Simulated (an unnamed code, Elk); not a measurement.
# How far do independent atoms describe GaAs2Pb?

The structure of GaAs2Pb used here is made up (a known structure type with other elements) and was relaxed beforehand with r2SCAN. The aim is the Fourier transform of its all-electron density, F(hkl), set beside the sum over free spherical atoms that refinements use.

Method: DFT, PBE, all-electron APW+lo, Dirac cores, scalar-relativistic bands, static density, no spin, in Elk 11.2.3 (patched build).

The structure was built from a prototype and need not be the compound's stable phase.

### 1. Set-up

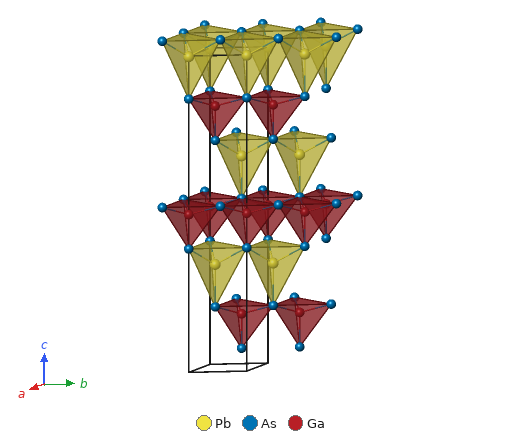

The starting structure, seen slightly off an axis (lead yellow, arsenic blue, gallium red). 1×2×1 cells are drawn. This picture shows the conventional cell, with its axes. Some periodic images of atoms are drawn too.

Structure file:

```cif
data_structure
_symmetry_space_group_name_H-M 'P 1'
_symmetry_Int_Tables_number 1
_cell_length_a 7.9281
_cell_length_b 7.9281
_cell_length_c 7.9281
_cell_angle_alpha 30.443
_cell_angle_beta 30.443
_cell_angle_gamma 30.443
_cell_volume 113.39
loop_
_atom_site_label
_atom_site_type_symbol
_atom_site_fract_x
_atom_site_fract_y
_atom_site_fract_z
_atom_site_occupancy
Pb1 Pb 0.00180 0.00180 0.00180 1
As2 As 0.60967 0.60967 0.60967 1
As3 As 0.13559 0.13559 0.13559 1
Ga4 Ga 0.50101 0.50101 0.50101 1
```

### 2. Ground state and structure factors

An all-electron density is needed, since X-rays see the cores too. Task 0 finds the density and task 195 Fourier-transforms it; tshift is off so that phases refer to the origin typed.

elk.in

```
tasks
  0
  195

xctype
  20

spinpol
  .false.

rgkmax
  7.0

gmaxvr
  14.0

lmaxo
  7

lmaxapw
  8

swidth
  0.002

tshift
  .false.

ramdisk
  .false.

hmaxvr
  5.5

maxscl
  120

epspot
  1e-06

sppath
  './'

avec
  3.93352327997 2.27102072423 14.27675606934
  -3.93352327997 2.27102072423 14.27675606934
  -0.00000000000 -4.54204144944 14.27675606918

atoms
  3
  'Pb.in'
  1
  0.0018013770 0.0018013770 0.0018013770   0.000000 0.000000 0.000000
  'As.in'
  2
  0.6096657950 0.6096657950 0.6096657950   0.000000 0.000000 0.000000
  0.1355880711 0.1355880711 0.1355880711   0.000000 0.000000 0.000000
  'Ga.in'
  1
  0.5010114230 0.5010114230 0.5010114230   0.000000 0.000000 0.000000

ngridk
  6 6 6
```

Started as:

```bash
$ OMP_NUM_THREADS=4 elk
```

Numbers of over 12 decimals in the logs are rounded to 6 here.

The program printed:

```text
┌─────────────────────────┐
│ Elk code version 11.2.3 │
└─────────────────────────┘

All units are atomic (Hartree, Bohr, etc.)

┌─────────────────────────────────────────────────┐
│ Ground-state run starting from atomic densities │
└─────────────────────────────────────────────────┘

Lattice vectors :
   3.933523280       2.271020724       14.27675607
  -3.933523280       2.271020724       14.27675607
  -0.000000000      -4.542041449       14.27675607

Reciprocal lattice vectors :
  0.7986714276      0.4611131637      0.1466996489
 -0.7986714276      0.4611131637      0.1466996489
 -0.1092912348E-16 -0.9222263275      0.1466996489

Unit cell volume      :    765.2152420
Brillouin zone volume :   0.3241574394

Muffin-tin inner radius fraction :   0.1000000000E-01

Nuclei treated as point charges

Species : 1 (Pb)
 parameters loaded from : Pb.in
 name : lead
 nuclear charge    :   -82.00000000
 electronic charge :    82.00000000
 atomic mass :    377702.4943
 muffin-tin radius :    2.800000000
 number of radial points in muffin-tin :   1393
 inner part over the whole radius :   0.9993555083E-02
 number on inner part of muffin-tin    :   1001
 approximate nuclear radius :   0.1047603524E-03
 number of mesh points to nuclear radius :    525
 atomic positions (lattice), magnetic fields (Cartesian) :
  1 :   0.00180138  0.00180138  0.00180138    0.00000000  0.00000000  0.00000000

Species : 2 (As)
 parameters loaded from : As.in
 name : arsenic
 nuclear charge    :   -33.00000000
 electronic charge :    33.00000000
 atomic mass :    136573.7220
 muffin-tin radius :    2.301847947
 number of radial points in muffin-tin :    993
 inner part over the whole radius :   0.9983569001E-02
 number on inner part of muffin-tin    :    702
 approximate nuclear radius :   0.7712558785E-04
 number of mesh points to nuclear radius :    342
 atomic positions (lattice), magnetic fields (Cartesian) :
  1 :   0.60966579  0.60966579  0.60966579    0.00000000  0.00000000  0.00000000
  2 :   0.13558807  0.13558807  0.13558807    0.00000000  0.00000000  0.00000000

Species : 3 (Ga)
 parameters loaded from : Ga.in
 name : gallium
 nuclear charge    :   -31.00000000
 electronic charge :    31.00000000
 atomic mass :    127097.2539
 muffin-tin radius :    2.301847947
 number of radial points in muffin-tin :    993
 inner part over the whole radius :   0.9917608728E-02
 number on inner part of muffin-tin    :    701
 approximate nuclear radius :   0.7562051033E-04
 number of mesh points to nuclear radius :    340
 atomic positions (lattice), magnetic fields (Cartesian) :
  1 :   0.50101142  0.50101142  0.50101142    0.00000000  0.00000000  0.00000000

Total number of atoms per unit cell :    4
Total muffin-tin volume :    245.2161830
 ratio of muffin-tin to unit cell volume :   0.3204538665

Spin treatment :
 spin-unpolarised

Number of Bravais lattice symmetries :   12
Number of crystal symmetries         :    6
Crystal has no inversion symmetry
Complex Hermitian eigensolver will be used

k-point grid :      6     6     6
k-point offset :    0.000000000       0.000000000       0.000000000
k-point set is reduced with full crystal symmetry group
Total number of k-points :       56

Muffin-tin radius times maximum |G+k| :    7.000000000
 using average radius
Maximum |G+k| for APW functions       :    2.884949103
Maximum (1/2)|G+k|²                   :    4.161465663
Maximum |G| for potential and density :    14.00000000
Constant for pseudocharge density :   10
 order of it for each species :   17  17  17
 order of it for pair densities of each species (exact exchange by exxq0 0: 18) :   13   8   8
Radial integration step length :    1

G-vector grid sizes :     70    70    70
Number of G-vectors :    35613

Maximum angular momentum used for
 APW functions            :    8
 outer part of muffin-tin :    7
 inner part of muffin-tin :    2

Total nuclear charge    :   -179.0000000
Total core charge       :    122.0000000
Total valence charge    :    57.00000000
[...]
(states/Hartree/unit cell)

Estimated indirect band gap :   0.1890660083E-02
 from k-point 54 to k-point 14
Estimated direct band gap   :   0.2301810378E-01
 at k-point 47

Charges :
 core                        :    122.0000000
 valence                     :    57.00000000
 interstitial                :    6.682313804
 muffin-tins (core leakage)
  species : 1 (Pb)
   atom 1                    :    80.23298843     (  0.1244573311E-02)
  species : 2 (As)
   atom 1                    :    31.38779540     (  0.2591615391E-03)
[...]
species : 3 (Ga)
[...]
total in muffin-tins        :    172.3176862
 total calculated charge     :    178.9970167
 total charge                :    179.0000000
 error                       :   0.2983284378E-02

RMS change in Kohn-Sham potential (target) :   0.1611741832     (  0.1000000000E-05)
Absolute change in total energy (target)   :   0.6014159851     (  0.1000000000E-03)

[... loops 3 to 14 left out ...]

┌──────────────────┐
│ Loop number : 15 │
└──────────────────┘

Energies :
 Fermi                       :     0.162057
 sum of occupied eigenvalues :     -16680.835032797
 electron kinetic            :      30976.853820624
 core electron kinetic       :      30348.916977701
 Coulomb                     :     -57738.047456776
 Coulomb potential           :     -46830.114014354
 nuclear-nuclear             :     -2100.5346187541
 electron-nuclear            :     -64478.769657409
 Hartree                     :      8841.2568193865
 Madelung                    :     -34322.990449600
 xc potential                :     -827.57483906758
 exchange                    :     -623.98929789011
 correlation                 :     -9.776547
 electron entropic           :    -0.66738299467039E-03
 total energy                :     -27394.960148117

Density of states at Fermi energy :    53.51191380
 (states/Hartree/unit cell)

Estimated indirect band gap :   0.1187859223E-02
 from k-point 14 to k-point 33
Estimated direct band gap   :   0.2451923522E-01
 at k-point 47

Charges :
 core                        :    122.0000000
 valence                     :    57.00000000
 interstitial                :    6.693497496
 muffin-tins (core leakage)
  species : 1 (Pb)
[...]
species : 2 (As)
[...]
species : 3 (Ga)
[...]
total in muffin-tins        :    172.3065025
 total calculated charge     :    178.9971029
 total charge                :    179.0000000
 error                       :   0.2897107355E-02

RMS change in Kohn-Sham potential (target) :   0.6486923101E-06 (  0.1000000000E-05)
Absolute change in total energy (target)   :   0.1451704156E-04 (  0.1000000000E-03)

Convergence targets achieved

┌──────────────────┐
│ Loop number : 16 │
└──────────────────┘

Energies :
 Fermi                       :     0.162056
 sum of occupied eigenvalues :     -16680.835038698
 electron kinetic            :      30976.853802528
 core electron kinetic       :      30348.916968513
 Coulomb                     :     -57738.047446456
 Coulomb potential           :     -46830.114033997
 nuclear-nuclear             :     -2100.5346187541
 electron-nuclear            :     -64478.769616554
 Hartree                     :      8841.2567888522
 Madelung                    :     -34322.990429458
 xc potential                :     -827.57480722920
 exchange                    :     -623.98929774522
 correlation                 :     -9.776547
 electron entropic           :    -0.66738269028007E-03
 total energy                :     -27394.960155758

Density of states at Fermi energy :    53.51188145
 (states/Hartree/unit cell)

Estimated indirect band gap :   0.1187861178E-02
 from k-point 14 to k-point 33
Estimated direct band gap   :   0.2451930914E-01
 at k-point 47

Charges :
 core                        :    122.0000000
 valence                     :    57.00000000
 interstitial                :    6.693497490
 muffin-tins (core leakage)
  species : 1 (Pb)
[...]
species : 2 (As)
   atom 1                    :    31.21954076     (  0.2591790322E-03)
   atom 2                    :    31.18821997     (  0.2581200494E-03)
  species : 3 (Ga)
   atom 1                    :    29.44810503     (  0.1254545409E-02)
 total in muffin-tins        :    172.3065025
 total calculated charge     :    178.9971029
 total charge                :    179.0000000
 error                       :   0.2897107409E-02

┌──────────────────────────────┐
│ Self-consistent loop stopped │
└──────────────────────────────┘

Warning : core states of species 1 leak from the muffin-tin :   0.1199715506E-02

Warning : core states of species 2 leak from the muffin-tin :   0.2591790322E-03

Warning : core states of species 3 leak from the muffin-tin :   0.1254545409E-02

Wrote STATE.OUT
```

Run time: 68 s. Hardware: 4 threads of Arm Neoverse V1, shared host; peak memory 0.28 GiB.

SFACRHO.OUT:

```text

h k l indices transformed by vhmat matrix:
   1.000000000       0.000000000       0.000000000    
   0.000000000       1.000000000       0.000000000    
   0.000000000       0.000000000       1.000000000    

      h      k      l  multipl.   |H|            Re(F)            Im(F)           |F|

      0      0      0      1   0.0000000       179.00000     -0.98152413E-16   179.00000    
      1      1      1      1  0.44009895       38.520436      -8.2997150       39.404432    
     -1     -1     -1      1  0.44009895       38.520436       8.2997150       39.404432    
     -2     -2     -2      1  0.88019789       97.723581       45.338098       107.72855    
      2      2      2      1  0.88019789       97.723581      -45.338098       107.72855    
      0      1      0      3  0.93382128       43.949353       4.0514106       44.135694    
      0     -1      0      3  0.93382128       43.949353      -4.0514106       44.135694    
      0     -1     -1      3  0.96777298       102.63196      -58.586517       118.17656    
      1      0      1      3  0.96777298       102.63196       58.586517       118.17656    
     -2     -1     -1      3   1.0930846       46.000108      -7.1001268       46.544836    
      1      1      2      3   1.0930846       46.000108       7.1001268       46.544836    
      2      1      2      3   1.1783552       59.565155      -13.066735       60.981532    
     -2     -2     -1      3   1.1783552       59.565155       13.066735       60.981532    
      3      3      3      1   1.3202968       22.988007       33.612264       40.721405    
     -3     -3     -3      1   1.3202968       22.988007      -33.612264       40.721405    
      2      3      2      3   1.3802246       65.826796       22.014136       69.410296    
     -2     -3     -2      3   1.3802246       65.826796      -22.014136       69.410296    
      2      3      3      3   1.4925923       131.06899       2.5855684       131.09449
```

Elk indexes on the primitive cell of elk.in and gives |H| = 4π sin θ/λ in inverse bohr. Below, one row stands for each form hkl of the conventional cell (m members, Friedel mates merged), F is for one primitive cell and the density is static (no thermal factor). Free-atom factors are Waasmaier and Kirfel's, and R is Σm||F|−|F'||/Σm|F|.

| hkl | m | sin θ/λ (Å⁻¹) | abs F, DFT | neutral atoms | diff. | abs of complex diff. |
| --- | --- | --- | --- | --- | --- | --- |
| 003 | 2 | 0.066 | 39.404 | 39.507 | -0.103 | 0.137 |
| 006 | 2 | 0.132 | 107.729 | 107.605 | +0.124 | 0.339 |
| 101 | 6 | 0.140 | 44.136 | 44.216 | -0.080 | 0.088 |
| 012 | 6 | 0.145 | 118.177 | 117.973 | +0.203 | 0.359 |
| 104 | 6 | 0.164 | 46.545 | 46.785 | -0.240 | 0.249 |
| 015 | 6 | 0.177 | 60.982 | 60.994 | -0.012 | 0.013 |
| 009 | 2 | 0.199 | 40.721 | 40.759 | -0.038 | 0.048 |
| 107 | 6 | 0.208 | 69.410 | 69.386 | +0.024 | 0.036 |
| 018 | 6 | 0.225 | 131.095 | 131.292 | -0.197 | 0.202 |
| 110 | 6 | 0.240 | 138.928 | 139.291 | -0.363 | 0.363 |
| 113 | 12 | 0.249 | 34.315 | 34.183 | +0.132 | 0.143 |
| 1 0 10 | 6 | 0.261 | 100.548 | 100.846 | -0.298 | 0.298 |
| 0 0 12 | 2 | 0.265 | 61.813 | 62.000 | -0.187 | 0.322 |
| 116 | 12 | 0.274 | 89.436 | 89.786 | -0.350 | 0.377 |
| 021 | 6 | 0.278 | 38.755 | 38.594 | +0.161 | 0.188 |
| 0 1 11 | 6 | 0.280 | 18.567 | 18.524 | +0.042 | 0.260 |
| 202 | 6 | 0.281 | 98.535 | 98.942 | -0.407 | 0.427 |
| 024 | 6 | 0.291 | 41.108 | 40.986 | +0.121 | 0.356 |
| 205 | 6 | 0.298 | 53.155 | 53.085 | +0.070 | 0.121 |
| 119 | 12 | 0.312 | 35.914 | 35.825 | +0.088 | 0.252 |
| 027 | 6 | 0.318 | 61.025 | 60.969 | +0.055 | 0.213 |
| 1 0 13 | 6 | 0.319 | 65.346 | 65.375 | -0.029 | 0.207 |

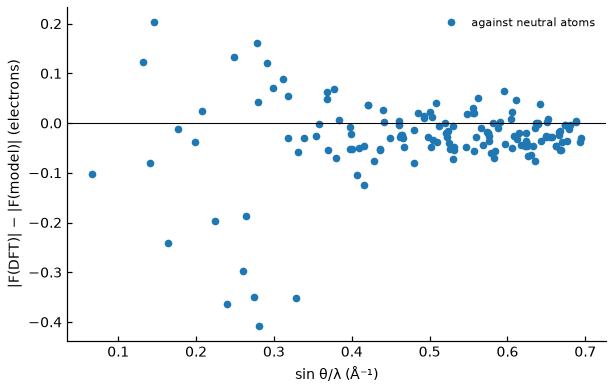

Difference between the calculated structure factors and the independent-atom ones.

### 3. The highest occupied states alone

An energy window below the Fermi level keeps the highest occupied states, to see at which angles they scatter; shallow core shells can lie inside it and anion s states outside. No new self-consistency is needed.

elk.in, as its differences from that of step 2:

```diff
@@ -1,3 +1,2 @@
 tasks
-  0
   195
@@ -40,2 +39,5 @@
 
+wsfac
+  -0.389180 0.462060
+
 sppath
```

Started as:

```bash
$ OMP_NUM_THREADS=4 elk
```

The program printed:

```text
┌─────────────────────────────────┐
│ Elk code version 11.2.3 started │
└─────────────────────────────────┘

Info(readinput): the functional depends on the density's gradient
 muffin-tin radial points multiplied by    2.00000
 (not where nrmtscf is given)

┌────────────────────┐
│ Current task : 195 │
└────────────────────┘
Info(checkmt): changed muffin-tin radius of species 2 (As) from   2.4000 to   2.3018
Info(checkmt): changed muffin-tin radius of species 3 (Ga) from   2.4000 to   2.3018

Info(sfacrho): density structure factors written to SFACRHO.OUT

 Energy window :  -0.3891800000      0.4620600000

┌──────────────────┐
│ Elk code stopped │
└──────────────────┘
```

Wall time 16 s (4 threads); peak memory 0.19 GiB.

States within 15 eV below the Fermi level hold 17.00 electrons; any levels below the window count with the cores. Their amplitudes can exceed the total, where window and core parts have opposite phase:

| hkl | sin θ/λ (Å⁻¹) | abs F, window | abs F, all |
| --- | --- | --- | --- |
| 003 | 0.066 | 1.553 | 39.404 |
| 006 | 0.132 | 4.619 | 107.729 |
| 101 | 0.140 | 0.307 | 44.136 |
| 012 | 0.145 | 4.683 | 118.177 |
| 104 | 0.164 | 1.589 | 46.545 |
| 015 | 0.177 | 0.918 | 60.982 |
| 009 | 0.199 | 1.232 | 40.721 |
| 107 | 0.208 | 0.727 | 69.410 |
| 018 | 0.225 | 0.982 | 131.095 |
| 110 | 0.240 | 0.583 | 138.928 |

### 4. Another try

In this try the input is made faulty on purpose, to show what that does.

The input is changed as shown.

elk.in, as its differences from that of step 3:

```diff
@@ -1,2 +1,3 @@
 tasks
+  0
   195
@@ -34,3 +35,3 @@
 maxscl
-  120
+  3
 
@@ -38,5 +39,2 @@
   1e-06
-
-wsfac
-  -0.389180 0.462060
```

Started as:

```bash
$ OMP_NUM_THREADS=4 elk
```

The program printed:

```text
┌─────────────────────────┐
│ Elk code version 11.2.3 │
└─────────────────────────┘

All units are atomic (Hartree, Bohr, etc.)

┌─────────────────────────────────────────────────┐
│ Ground-state run starting from atomic densities │
└─────────────────────────────────────────────────┘

Lattice vectors :
   3.933523280       2.271020724       14.27675607
  -3.933523280       2.271020724       14.27675607
  -0.000000000      -4.542041449       14.27675607

Reciprocal lattice vectors :
  0.7986714276      0.4611131637      0.1466996489
[...]
species : 3 (Ga)
   atom 1                    :    29.39772383     (  0.1292261975E-02)
 total in muffin-tins        :    172.3167141
 total calculated charge     :    178.9970216
 total charge                :    179.0000000
 error                       :   0.2978374859E-02

┌──────────────────────────────┐
│ Self-consistent loop stopped │
└──────────────────────────────┘

Warning : core states of species 1 leak from the muffin-tin :   0.1242739418E-02

Warning : core states of species 2 leak from the muffin-tin :   0.2590961902E-03

Warning : core states of species 3 leak from the muffin-tin :   0.1292261975E-02

Wrote STATE.OUT
[key lines of the parts left out:]
total energy                :     -27400.254423204
```

Wall time 26 s (4 threads); peak memory 0.27 GiB.

No converged result was reached; the numbers in the log don't describe the system.

The fault put into the input: too few SCF loops.

(Part 1 of 2 ends here.)

[Logs are printed without paths, hosts, clocks, repeated set-up lines and the standing remarks that a program may print on its own settings, such as how far it seeks lower states.]

[Hosts, paths, dates, database ids (printed as entryN), source tags and the programs' standing remarks are cut or masked in the printed files.]
